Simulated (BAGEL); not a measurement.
**One shape, several levels: doublet F2O2S−**

Wanted: a comparison of 5 runs (UHF/STO-3G, UHF/3-21G, ROHF/6-31G*, ROHF/6-311+G**, UHF/6-311+G**) of doublet F2O2S−. 

Program for the calculation: BAGEL 1.2.2.

## 1. The molecule

The species is F2O2S− (5 atoms), typed as a doublet with charge -1. As SMILES of the parent species, `O=S(=O)(F)F`. The coordinates come from a PBE0-D4/def2-TZVP relaxation. That shape belongs to the parent species and isn't relaxed for this state.

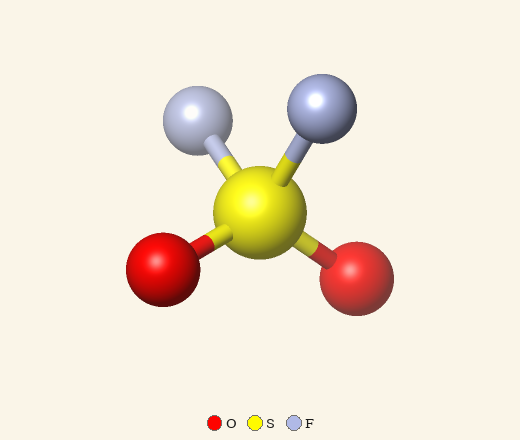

The structure, seen from a chosen angle (oxygen red, sulfur yellow, fluorine light blue).

## 2. A single-point energy at UHF/STO-3G (density fitting with qzvpp-jkfit) (run 1)

Input file calc.json:

```json
{ "bagel" : [

{
  "title" : "molecule",
  "basis" : "sto-3g",
  "df_basis" : "qzvpp-jkfit",
  "angstrom" : true,
  "geometry" : [
    { "atom" : "O", "xyz" : [   -0.388200,   -0.151100,    1.421700 ] },
    { "atom" : "S", "xyz" : [    0.070900,   -0.096900,    0.095900 ] },
    { "atom" : "O", "xyz" : [    1.129600,   -0.862200,   -0.418700 ] },
    { "atom" : "F", "xyz" : [   -1.140900,   -0.267600,   -0.837400 ] },
    { "atom" : "F", "xyz" : [    0.328600,    1.377800,   -0.261400 ] }
  ]
},
{
  "title" : "uhf",
  "charge" : -1,
  "nopen" : 1
},
{
  "title" : "print",
  "file" : "orbitals.molden",
  "orbitals" : true
}

]}
```

On the command line:

```
$ BAGEL_NUM_THREADS=1 BAGEL calc.json > calc.out
```

What it wrote:

```text
* using 1 threads per process

  ===============================================================
  ===============================================================

  *** Geometry ***

  { "atom" : "O", "xyz" : [     -0.733592,     -0.285538,      2.686624 ] },
  { "atom" : "S", "xyz" : [      0.133982,     -0.183114,      0.181225 ] },
  { "atom" : "O", "xyz" : [      2.134635,     -1.629322,     -0.791228 ] },
  { "atom" : "F", "xyz" : [     -2.155989,     -0.505691,     -1.582457 ] },
  { "atom" : "F", "xyz" : [      0.620964,      2.603665,     -0.493974 ] },

  Number of auxiliary basis functions:      436

  Since a DF basis is specified, we compute 2- and 3-index integrals:
    o Being stored without compression. Storage requirement is 0.003 GB

  Number of basis functions:       29
  Number of electrons      :       50

    * METHOD: MOLECULE                             0.18

  *** Open-shell HF ***

  === Nuclear Repulsion ===
   291.8360811508

      * DIIS with orbital gradients will be used.

  === UHF iteration (sto-3g) ===
      0       -735.85715921          0.04972076           0.04
      1       -736.05605221          0.01482800           0.04
      2       -736.08103343          0.00467742           0.04
[... 31 lines of this table left out ...]
     34       -736.09666380          0.00000001           0.04
    * SCF iteration converged.

    * S^2 (UHF) is 0.8107

    * Permanent dipole moment:
           (    0.128198,    -0.175579,     0.173644) a.u.

    * METHOD: UHF                                  2.03

    * METHOD: PRINT                                0.00

  ===============================================================
```

It took 2.5 s on 1 thread of Intel Xeon Platinum 8259CL at 2.50GHz (Skylake/Cascade Lake), shared host.

## 3. The energy at UHF/3-21G (density fitting with qzvpp-jkfit) (run 2)

Input file job.json:

```json
{ "bagel" : [

{
  "title" : "molecule",
  "basis" : "3-21g",
  "df_basis" : "qzvpp-jkfit",
  "angstrom" : "true",
  "geometry" : [
    { "atom" : "O", "xyz" : [      -0.388200,      -0.151100,       1.421700 ] },
    { "atom" : "S", "xyz" : [       0.070900,      -0.096900,       0.095900 ] },
    { "atom" : "O", "xyz" : [       1.129600,      -0.862200,      -0.418700 ] },
    { "atom" : "F", "xyz" : [      -1.140900,      -0.267600,      -0.837400 ] },
    { "atom" : "F", "xyz" : [       0.328600,       1.377800,      -0.261400 ] }
  ]
},

{
  "title" : "uhf",
  "charge" : -1,
  "nopen" : 1
},

{
  "title" : "print",
  "file" : "orbitals.molden",
  "orbitals" : "true"
}

]}
```

On the command line:

```
$ BAGEL_NUM_THREADS=1 BAGEL job.json > job.out
```

What it wrote:

```text
* using 1 threads per process

  ===============================================================
  ===============================================================

  *** Geometry ***

  { "atom" : "O", "xyz" : [     -0.733592,     -0.285538,      2.686624 ] },
  { "atom" : "S", "xyz" : [      0.133982,     -0.183114,      0.181225 ] },
  { "atom" : "O", "xyz" : [      2.134635,     -1.629322,     -0.791228 ] },
  { "atom" : "F", "xyz" : [     -2.155989,     -0.505691,     -1.582457 ] },
  { "atom" : "F", "xyz" : [      0.620964,      2.603665,     -0.493974 ] },

  Number of auxiliary basis functions:      436

  Since a DF basis is specified, we compute 2- and 3-index integrals:
    o Being stored without compression. Storage requirement is 0.008 GB

  Number of basis functions:       49
  Number of electrons      :       50

    * METHOD: MOLECULE                             0.17

  *** Open-shell HF ***

  === Nuclear Repulsion ===
   291.8360811508

      * DIIS with orbital gradients will be used.

  === UHF iteration (3-21g) ===
      0       -741.50604112          0.07155856           0.09
      1       -741.72328448          0.04139504           0.08
      2       -741.78340030          0.02359416           0.08
[... 34 lines of this table left out ...]
     37       -741.81686338          0.00000001           0.08
    * SCF iteration converged.

    * S^2 (UHF) is 0.7672

    * Permanent dipole moment:
           (    0.116818,    -0.163279,     0.159537) a.u.

    * METHOD: UHF                                  3.38

    * METHOD: PRINT                                0.01

  ===============================================================
```

Run time: 3.9 s. Hardware: 1 thread of Intel Xeon Platinum 8259CL at 2.50GHz (Skylake/Cascade Lake), shared host.

## 4. The energy at ROHF/6-31G(d) (density fitting with qzvpp-jkfit, spherical functions) (run 3)

Input file calc.json:

```json
{ "bagel": [

{
  "title": "molecule",
  "basis": "6-31gs.json",
  "df_basis": "qzvpp-jkfit",
  "angstrom": true,
  "geometry": [
    { "atom": "O", "xyz": [   -0.388200,   -0.151100,    1.421700 ] },
    { "atom": "S", "xyz": [    0.070900,   -0.096900,    0.095900 ] },
    { "atom": "O", "xyz": [    1.129600,   -0.862200,   -0.418700 ] },
    { "atom": "F", "xyz": [   -1.140900,   -0.267600,   -0.837400 ] },
    { "atom": "F", "xyz": [    0.328600,    1.377800,   -0.261400 ] }
  ]
},
{ "title": "rohf", "charge": -1, "nopen": 1 },
{ "title": "print", "file": "orbitals.molden", "orbitals": true }

]}
```

The basis set 6-31G* is read from a file made from the Basis Set Exchange's data (not shown).

On the command line:

```
$ BAGEL_NUM_THREADS=1 BAGEL calc.json > calc.out
```

What it wrote:

```text
* using 1 threads per process

  ===============================================================
  ===============================================================

  *** Geometry ***

  { "atom" : "O", "xyz" : [     -0.733592,     -0.285538,      2.686624 ] },
  { "atom" : "S", "xyz" : [      0.133982,     -0.183114,      0.181225 ] },
  { "atom" : "O", "xyz" : [      2.134635,     -1.629322,     -0.791228 ] },
  { "atom" : "F", "xyz" : [     -2.155989,     -0.505691,     -1.582457 ] },
  { "atom" : "F", "xyz" : [      0.620964,      2.603665,     -0.493974 ] },

  Number of auxiliary basis functions:      436

  Since a DF basis is specified, we compute 2- and 3-index integrals:
    o Being stored without compression. Storage requirement is 0.019 GB

  Number of basis functions:       74
  Number of electrons      :       50

    * METHOD: MOLECULE                             0.27

  *** Open-shell HF ***

  === Nuclear Repulsion ===
   291.8360811508

      * DIIS with orbital gradients will be used.

  === ROHF iteration (6-31gs.json) ===
      0       -745.45454789          0.05895796           0.14
      1       -745.68844417          0.04090645           0.14
      2       -745.77989740          0.02709794           0.14
[... 28 lines of this table left out ...]
     31       -745.85175680          0.00000001           0.13
    * SCF iteration converged.

    * S^2 (ROHF) is 0.7500

    * Permanent dipole moment:
           (    0.222273,    -0.304942,     0.301229) a.u.

    * METHOD: ROHF                                 4.54

    * METHOD: PRINT                                0.01

  ===============================================================
```

It took 5.1 s on 1 thread of Intel Xeon Platinum 8259CL at 2.50GHz (Skylake/Cascade Lake), shared host; peak memory 0.096 GiB.

Run 4 isn't shown in full; the table further down has it.

## 5. A single-point energy at UHF/6-311+G(d,p) (density fitting with qzvpp-jkfit) (run 5)

Input file job.json:

```json
{ "bagel": [

{
  "title": "molecule",
  "basis": "6-311+gss.json",
  "df_basis": "qzvpp-jkfit",
  "angstrom": "true",
  "geometry": [
    { "atom": "O", "xyz": [      -0.388200,      -0.151100,       1.421700 ] },
    { "atom": "S", "xyz": [       0.070900,      -0.096900,       0.095900 ] },
    { "atom": "O", "xyz": [       1.129600,      -0.862200,      -0.418700 ] },
    { "atom": "F", "xyz": [      -1.140900,      -0.267600,      -0.837400 ] },
    { "atom": "F", "xyz": [       0.328600,       1.377800,      -0.261400 ] }
  ]
},

{
  "title": "uhf",
  "charge": -1,
  "nopen": 1
},

{
  "title": "print",
  "file": "orbitals.molden",
  "orbitals": "true"
}

]}
```

The basis set 6-311+G** is read from a file made from the Basis Set Exchange's data (not shown).

On the command line:

```
$ BAGEL_NUM_THREADS=1 BAGEL job.json > job.out
```

What it wrote:

```text
* using 1 threads per process

  ===============================================================
  ===============================================================

  *** Geometry ***

  { "atom" : "O", "xyz" : [     -0.733592,     -0.285538,      2.686624 ] },
  { "atom" : "S", "xyz" : [      0.133982,     -0.183114,      0.181225 ] },
  { "atom" : "O", "xyz" : [      2.134635,     -1.629322,     -0.791228 ] },
  { "atom" : "F", "xyz" : [     -2.155989,     -0.505691,     -1.582457 ] },
  { "atom" : "F", "xyz" : [      0.620964,      2.603665,     -0.493974 ] },

  Number of auxiliary basis functions:      436

  Since a DF basis is specified, we compute 2- and 3-index integrals:
    o Being stored without compression. Storage requirement is 0.049 GB

  Number of basis functions:      118
  Number of electrons      :       50

    * METHOD: MOLECULE                             0.34

  *** Open-shell HF ***

  === Nuclear Repulsion ===
   291.8360811508

      * DIIS with orbital gradients will be used.

  === UHF iteration (6-311+gss.json) ===
      0       -745.49336081          0.06383562           0.25
      1       -745.82591201          0.04577379           0.25
      2       -745.95792732          0.02928462           0.30
[... 21 lines of this table left out ...]
     24       -746.06956056          0.00000001           0.25
    * SCF iteration converged.

    * S^2 (UHF) is 0.7510

    * Permanent dipole moment:
           (    0.051905,    -0.071229,     0.069916) a.u.

    * METHOD: UHF                                  6.72

    * METHOD: PRINT                                0.03

  ===============================================================
```

Run time: 7.5 s. Hardware: 1 thread of Intel Xeon Platinum 8259CL at 2.50GHz (Skylake/Cascade Lake), shared host; peak memory 0.14 GiB.

## 6. All runs side by side

| run | level | energy (Eh) | ⟨S²⟩ | wall time |
| --- | --- | --- | --- | --- |
| 1 | UHF/STO-3G (density fitting with qzvpp-jkfit) | -736.096664 | 0.811 | 2.5 s |
| 2 | UHF/3-21G (density fitting with qzvpp-jkfit) | -741.816863 | 0.767 | 3.9 s |
| 3 | ROHF/6-31G* (density fitting with qzvpp-jkfit, spherical functions) | -745.851757 | 0.750 | 5.1 s |
| 4 | ROHF/6-311+G** (density fitting with qzvpp-jkfit) | -746.069289 | 0.750 | 6.3 s |
| 5 | UHF/6-311+G** (density fitting with qzvpp-jkfit) | -746.069561 | 0.751 | 7.5 s |

## 7. Summary of results

| quantity | value |
| --- | --- |
| run 5: total energy | -746.06956 Eh |
| run 5: ⟨S²⟩ | 0.751 |

**Reading.** All runs together took 25 s, the longest 7.5 s.
